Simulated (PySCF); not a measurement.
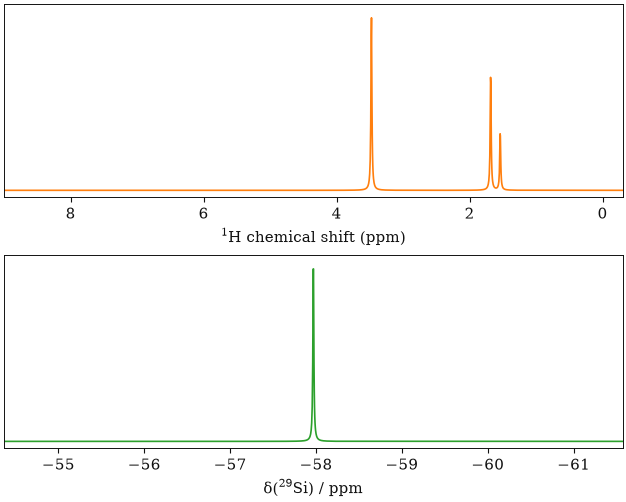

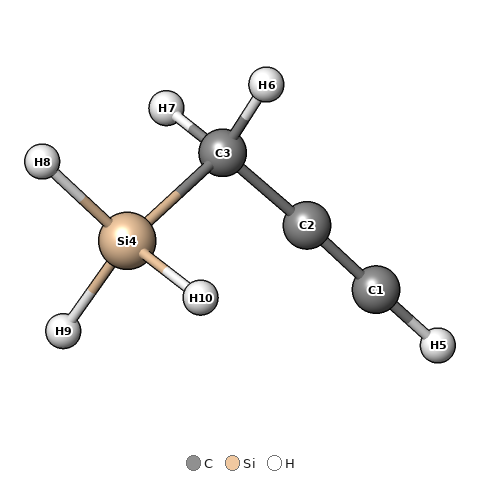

Spectrum and numbered structure of C₃H₆Si, SMILES C#CC[SiH3]. GIAO shifts, WP04/pcSseg-2 in PySCF 2.14.0, at a PBE0-D3(BJ)/def2-SVP geometry (no frequency check), against TMS for ¹H and TMS for ²⁹Si computed at the same level. Gas phase, fully decoupled, line heights follow the number of nuclei, widths are arbitrary (no quadrupolar broadening); values of one conformer, averaged over methyl-type rotors and exact or near symmetry.

Q: Assign the ¹H signals to the numbered atoms.

A:
```tsv
δ (ppm)	nuclei	atoms
3.48	3	H8, H9, H10
1.68	2	H6, H7
1.54	1	H5
```

Q: Where does the ²⁹Si line lie?

A: At −58.0 ppm (Si4).

Time and hardware: the WP04/pcSseg-2 NMR shielding run behind this (10 atoms in its input) took 36 s of wall time on one thread of Arm Neoverse N1, with a peak memory of 0.99 GiB. The host was shared with other jobs.
